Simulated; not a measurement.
# 1 C2H2 + 6 C2H4 in a periodic box: molecular dynamics, part 2 of 3

The plan is to see how the packed molecules move, order and perhaps react. The start is relaxed first. Runs: 300 steps of 0.5 fs under a Langevin thermostat at 400 K; 400 steps of 0.5 fs under a Langevin thermostat and barostat at 400 K and 20 GPa. The molecules were packed at random to 0.574 g/cm³.

DFT PBE+D3(BJ), plane waves, PAW, scalar-relativistic, no spin polarisation.

## 4. Run 1

300 steps of 0.5 fs under a Langevin thermostat at 400 K, from the relaxed start.

File input.yaml:

```yaml
crystal:
  lattice:
    - [8.252372, 0.0, 0.0]
    - [0.0, 8.252372, 0.0]
    - [0.0, 0.0, 8.252372]
  atoms:
    - { symbol: C, position: [0.60874214, 0.28311646, 0.64512018] }
    - { symbol: C, position: [0.63042106, 0.39377855, 0.55222461] }
    - { symbol: H, position: [0.64910643, 0.4918961, 0.46964701] }
    - { symbol: H, position: [0.58880554, 0.18489012, 0.72722831] }
    - { symbol: C, position: [0.17116579, 0.53901493, 0.13433284] }
    - { symbol: C, position: [0.22161095, 0.46787235, 0.27032745] }
    - { symbol: H, position: [0.18396812, 0.66912044, 0.11456351] }
    - { symbol: H, position: [0.10737289, 0.47094801, 0.03982107] }
    - { symbol: H, position: [0.27955893, 0.53637392, 0.36773193] }
    - { symbol: H, position: [0.20364259, 0.33792644, 0.29217722] }
    - { symbol: C, position: [0.4843294, 0.61357244, 0.89707802] }
    - { symbol: C, position: [0.40174615, 0.64621325, 0.76235104] }
    - { symbol: H, position: [0.60767874, 0.65741729, 0.91476537] }
    - { symbol: H, position: [0.43332426, 0.53885722, 0.99317469] }
    - { symbol: H, position: [0.45460532, 0.7176091, 0.66487098] }
    - { symbol: H, position: [0.27999921, 0.59936703, 0.74137764] }
    - { symbol: C, position: [0.94841542, 0.9610024, 0.84546348] }
    - { symbol: C, position: [0.80200823, 0.95755557, 0.91406729] }
    - { symbol: H, position: [1.04490215, 0.87853846, 0.88272909] }
    - { symbol: H, position: [0.9780175, 1.04738937, 0.75006523] }
    - { symbol: H, position: [0.77288758, 0.87671863, 1.01408705] }
    - { symbol: H, position: [0.70689864, 1.04155773, 0.87868189] }
    - { symbol: C, position: [0.52303621, 0.96546869, 0.42134809] }
    - { symbol: C, position: [0.53585879, 0.95303116, 0.26134495] }
    - { symbol: H, position: [0.53068906, 1.08208448, 0.48177254] }
    - { symbol: H, position: [0.50806147, 0.85950868, 0.49825068] }
    - { symbol: H, position: [0.55387151, 1.05967066, 0.18568229] }
    - { symbol: H, position: [0.53073149, 0.83625263, 0.20002581] }
    - { symbol: C, position: [0.83160967, 0.35783038, 0.21975328] }
    - { symbol: C, position: [0.78868901, 0.34464147, 0.06477443] }
    - { symbol: H, position: [0.9044266, 0.45914296, 0.26194077] }
    - { symbol: H, position: [0.80512789, 0.26290389, 0.30851164] }
    - { symbol: H, position: [0.81998962, 0.43546894, -0.02653868] }
    - { symbol: H, position: [0.72283298, 0.23997265, 0.02150499] }
    - { symbol: C, position: [0.97649398, 0.81593033, 0.43370642] }
    - { symbol: C, position: [0.95024801, 0.84329817, 0.27719489] }
    - { symbol: H, position: [1.00018731, 0.91497887, 0.51722953] }
    - { symbol: H, position: [0.97449748, 0.6939385, 0.48426022] }
    - { symbol: H, position: [0.95320757, 0.96468836, 0.22622126] }
    - { symbol: H, position: [0.92412747, 0.74479121, 0.19335819] }
basis:
  ecutwfc: 420.0
kpoints:
  mp_grid: { grid: [1, 1, 1] }
hamiltonian:
  xc: pbe
  dispersion: d3bj
scf:
  occupations: { method: fermi_dirac, width: 0.05 }
  lower_state_search: "off"
md:
  timestep: 0.5
  n_steps: 300
  ensemble: nvt_langevin
  temperature: 400.0
  initial_velocities: maxwell_boltzmann
  seed: 923318
  friction: 0.02
```

Run with:

```sh
> dft run input.yaml --threads 1 --pin off --max-ram 3072MiB --backend cpu --events-out ev --progress --plain --runs-dir out
```

The log of the run, shortened:

```text
Warning: md: disabling space-group detection — thermal motion breaks the input geometry's symmetry, so no spatial operation reduces the k-mesh or symmetrises the density; time reversal is kept, so that k and −k are solved as one point where they differ and the mesh holds both, and exact [...]
Warning: RAYON_NUM_THREADS=1 ignored (pool sized by the plan → 1); use --threads N
[...]
Pseudopotentials: kind: paw
Pseudopotential: C, paw, valence charge 4, recommended cutoff 420 eV (normal), C.paw
Pseudopotential: H, paw, valence charge 1, recommended cutoff 420 eV (normal), H.paw
Functional definition: PBE
[...]
Bands: 81, of which v1, the nominal top of the filled ones, is band 41 counted from 1 (40 counted from 0)
Symmetry: 1 space group operations
k-points: 1
[...]
SCF iter   1: F=—  HF=-3924.475412 eV  |F-HF|=—  |Δ(HF+E_count)|=         —  Δρ=3.32e-3  dr2=8.43e-2  ethr=1.77e-3  ⟨swp⟩=6.0  Hψ=387  notcnv=0  defer=9
[...]
md step     0: t =     0.00 fs  T =   390.0 K  F+E_penalty+E_count = -3924.47189659 eV  E_kin = 2.016456 eV  (10 SCF iters)
[...]
md step     1: t =     0.50 fs  T =   374.6 K  F+E_penalty+E_count = -3924.41327789 eV  E_kin = 1.936988 eV  (9 SCF iters)
[...]
md step     2: t =     1.00 fs  T =   349.0 K  F+E_penalty+E_count = -3924.25911213 eV  E_kin = 1.804708 eV  (9 SCF iters)
```

## 5. The output, continued: dynamics from the start

Output, continued, shortened:

```text
[... from here on, the SCF cycles and remarks between the steps are left out ...]
md step     3: t =     1.50 fs  T =   312.4 K  F+E_penalty+E_count = -3924.05338713 eV  E_kin = 1.614983 eV  (9 SCF iters)
[...]
md step    20: t =    10.00 fs  T =   290.0 K  F+E_penalty+E_count = -3923.69316181 eV  E_kin = 1.499414 eV  (9 SCF iters)
[...]
  atom   3  H      0.00985054    -0.34421521     0.22747178
  atom   4  H     -0.38989452     0.07248420    -0.42855584
  atom   5  C     -0.21556233    -1.75888473     0.27490866
  atom   6  C     -1.09283847     0.08837363     0.26187613
  atom   7  H      0.51955204     0.98087698     0.04727427
  atom   8  H     -0.31350022     0.13727310    -0.37433529
[...]
--- MD trajectory: 300 steps, t = 0.0 → 150.0 fs ---
  final state: T = 364.5 K   F+E_penalty+E_count = -3923.93093826 eV   E_kin = 1.884767 eV
```

It took 14 min on 1 thread of Arm Neoverse V1, shared host; peak memory 0.5 GiB.

## 6. What the atoms did

The trajectory, every 12 steps (energies from step 0); msd is the mean square displacement from the start, the centre of mass held:

```tsv
time (fs)	T (K)	potential energy change (meV/atom)	msd H (Å²)	msd C (Å²)
0.0	390	0.0	0.000	0.000
6.0	278	20.7	0.017	0.002
12.0	253	23.4	0.034	0.005
18.0	292	22.7	0.052	0.011
24.0	281	22.8	0.082	0.017
30.0	346	24.4	0.128	0.026
36.0	369	22.9	0.187	0.038
42.0	375	18.9	0.252	0.050
48.0	345	27.1	0.317	0.061
54.0	286	27.0	0.383	0.075
60.0	373	23.6	0.458	0.089
66.0	325	22.0	0.504	0.099
72.0	313	22.7	0.570	0.107
78.0	372	19.9	0.637	0.118
84.0	316	20.6	0.700	0.131
90.0	360	19.4	0.706	0.146
96.0	408	15.7	0.726	0.165
102.0	356	26.0	0.789	0.190
108.0	393	20.6	0.889	0.211
114.0	373	21.9	0.984	0.229
120.0	390	23.4	1.003	0.250
126.0	373	24.7	1.004	0.280
132.0	467	17.4	1.069	0.311
138.0	359	22.1	1.138	0.335
144.0	350	20.2	1.179	0.353
150.0	365	13.5	1.275	0.369
```

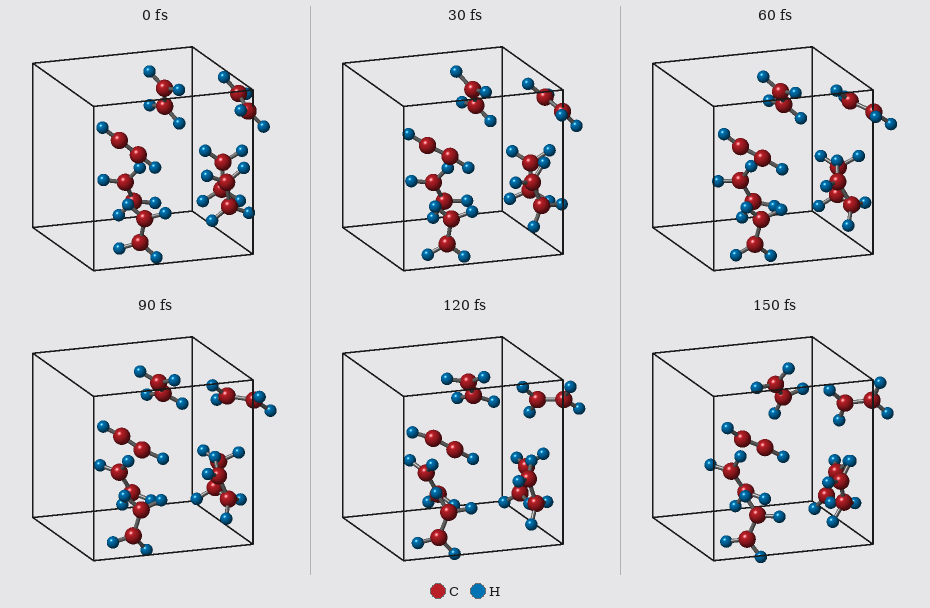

Six frames of the run, seen slightly off an axis. Each atom of the cell is drawn once. Atoms are followed across the cell's faces. Sticks are the contacts of the first frame, kept unless stretched by 40 %.

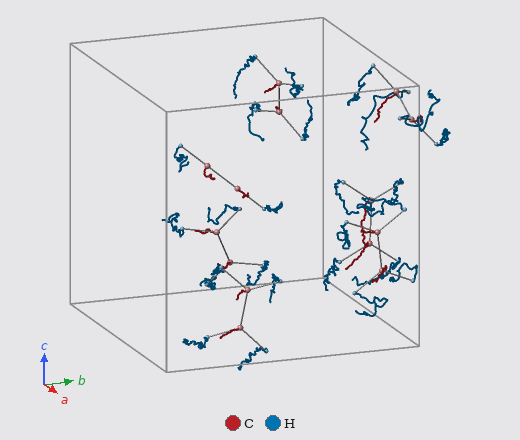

The track of every atom over the whole run, drawn from its starting place (pale balls).

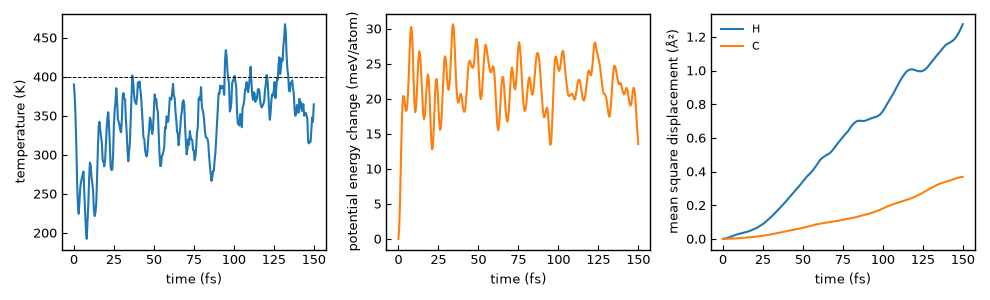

Time series of the run, each on its own scale. The dashed line is the set temperature.

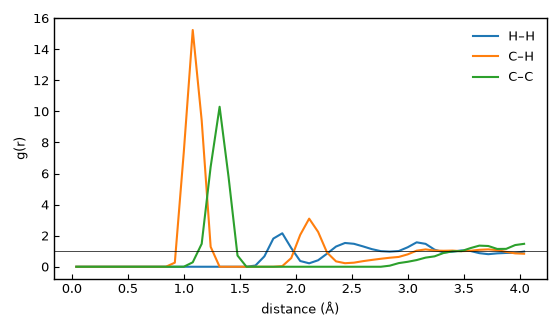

Pair distribution functions over the second half of the run, in bins of 0.08 Å, lightly smoothed, out to 4.1 Å.

First peaks of g(r) (not always the tallest), and, where a minimum follows, the mean number of second-named atoms round a first-named one up to the next minimum:

```tsv
pair	peak (Å)	height	minimum (Å)	neighbours
H–H	1.88	2.2	2.12	1.0
C–H	1.08	15.2	1.32	1.9
C–C	1.32	10.3	1.56	1.0
```

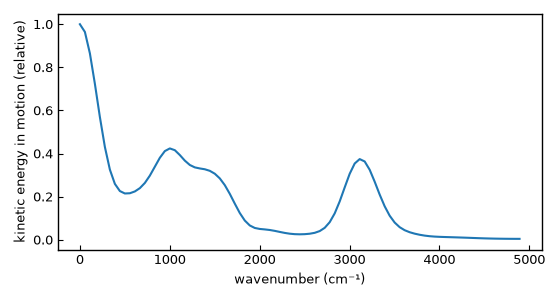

Power spectrum of the mass-weighted velocities; a run of 150 fs resolves no finer than about 440 cm⁻¹.

## 7. Frames from the trajectory

Positions (Å) and forces (eV/Å):

```xyz
40
Lattice="8.252 0.000 0.000 0.000 8.252 0.000 0.000 0.000 8.252" Properties=species:S:1:pos:R:3:forces:R:3 pbc="T T T" time_fs=75.0 T=306 dE=1.0955
C     4.991    2.474    5.022   -1.586   -2.669    1.230
C     5.375    3.370    4.336    0.113    0.553    0.052
H     5.633    4.296    3.937    0.520    1.011   -0.679
H     4.444    1.611    5.467    0.968    1.145   -0.364
C     1.560    4.344    1.117    1.899    0.608    1.933
C     1.574    3.623    2.264    0.107    0.376   -1.335
H     2.359    5.197    1.023   -1.744   -1.529   -0.055
H     0.881    4.143    0.327   -0.572   -0.048   -0.915
H     2.306    3.914    2.976    0.720    0.135    0.894
H     1.003    2.729    2.539   -0.215    0.291   -0.431
C     4.077    4.765    7.280    1.232    1.108   -1.557
C     3.224    5.283    6.379    1.214   -0.169    0.794
H     5.176    5.143    7.269   -1.944   -0.700    0.482
H     3.779    3.877    7.811    0.276   -0.255    0.531
H     3.486    6.100    5.738    0.294    0.584   -0.370
H     2.270    4.864    6.189   -1.131   -0.426    0.069
C     7.701    8.238    6.861    2.220    0.762    1.732
C     6.827    7.324    7.167   -2.342   -1.062   -1.503
H     8.677    8.293    7.389   -0.183   -0.411   -0.653
H     7.444    9.141    6.395   -0.497    1.257   -1.012
H     7.101    6.378    7.596   -0.014   -0.314    0.669
H     5.793    7.412    6.711    0.938   -0.312    0.636
C     4.116    7.852    3.065   -0.174   -1.066   -0.641
C     4.710    7.472    1.919   -1.940   -0.364    0.300
H     4.449    8.649    3.683    0.528    0.845    0.267
H     3.235    7.339    3.453   -0.065   -0.191   -0.080
H     5.495    8.113    1.526    0.183   -0.452   -0.383
H     4.180    6.634    1.344    1.278    1.152    0.406
C     6.694    2.826    1.709    0.976    1.126    2.077
C     6.451    2.576    0.460    0.115   -2.216   -2.356
H     6.875    3.872    1.990   -0.088   -0.198    0.141
H     6.916    2.107    2.513   -0.519   -0.012   -0.411
H     6.498    3.334   -0.313   -0.379    0.284   -0.046
H     6.405    1.522    0.060   -0.160    1.040    0.464
C     8.094    6.229    3.550    0.018    0.972   -0.328
C     8.155    6.876    2.377   -0.068   -0.042    0.276
H     7.410    6.756    4.205   -0.388   -0.721    0.744
H     8.743    5.407    3.912   -0.322    0.563   -0.354
H     7.433    7.658    2.101    0.273   -0.125    0.429
H     8.911    6.720    1.639    0.457   -0.530   -0.652
40
Lattice="8.252 0.000 0.000 0.000 8.252 0.000 0.000 0.000 8.252" Properties=species:S:1:pos:R:3:forces:R:3 pbc="T T T" time_fs=150.0 T=365 dE=0.5410
C     5.087    2.476    4.895    0.810    0.400    0.388
C     5.251    3.574    4.396   -0.309   -0.296   -0.273
H     5.280    4.509    3.850    0.010   -0.344    0.228
H     5.243    1.642    5.569   -0.390    0.072   -0.429
C     1.948    3.845    1.269   -0.216   -1.759    0.275
C     1.919    3.104    2.381   -1.093    0.088    0.262
H     2.726    4.532    1.060    0.520    0.981    0.047
H     1.334    3.540    0.434   -0.314    0.137   -0.374
H     2.496    3.357    3.252    0.660    0.004    0.300
H     1.155    2.323    2.580    0.368    0.349   -0.404
C     3.852    4.654    7.099    0.541   -0.125    0.457
C     3.125    5.329    6.204    0.957    1.167    1.881
H     4.355    5.139    7.981   -0.717   -0.196   -0.936
H     4.084    3.598    7.090   -0.135   -0.304   -0.376
H     3.037    6.377    6.490   -0.265    0.343   -0.450
H     2.669    5.059    5.286   -0.384   -0.808   -0.681
C     7.433    8.282    6.880    0.559    0.348    1.560
C     6.767    7.146    6.676    0.539   -0.013   -0.077
H     7.952    8.512    7.873   -0.561   -0.338   -1.398
H     7.433    9.086    6.144    0.118    0.004   -0.024
H     6.801    6.327    7.413   -0.276    0.235   -0.405
H     6.292    7.018    5.701   -0.227   -0.414    0.186
C     3.960    7.780    2.411   -3.385    1.434    1.680
C     4.384    7.089    1.405   -0.282   -1.025   -1.993
H     4.650    8.143    3.104    1.271    0.646    1.389
H     2.879    8.084    2.682    1.487   -0.650   -0.837
H     5.442    6.909    1.349    0.517   -0.295   -0.413
H     3.714    6.727    0.608    0.367    0.079    0.343
C     6.462    2.741    1.405    0.304   -0.042   -1.018
C     6.196    2.293    0.173   -0.287    0.813    0.138
H     7.144    3.601    1.415   -0.268   -0.095    0.780
H     6.052    2.262    2.295    0.273    0.192    0.070
H     6.505    2.883   -0.698    0.227   -0.248    0.030
H     5.548    1.462   -0.033   -0.337   -0.491    0.031
C     8.659    6.199    3.342    0.975   -0.319    3.534
C     8.283    6.505    2.159   -1.388    0.310   -3.963
H     8.433    6.790    4.240   -0.062   -0.017   -0.231
H     9.274    5.322    3.527    0.063   -0.181   -0.048
H     7.629    7.334    1.861    0.237    0.101    0.405
H     8.523    5.840    1.305    0.090    0.257    0.346
```

Reading of run 1. Against a set 400 K the second half averages 367 K with a spread of 37 K (in equilibrium 40 atoms would scatter by about 52 K, over a far longer run). Over the second half H atoms stand 1.0 Å (root mean square) from where they began, and the farthest move is 2.2 Å.

[end of part 2 of 3]
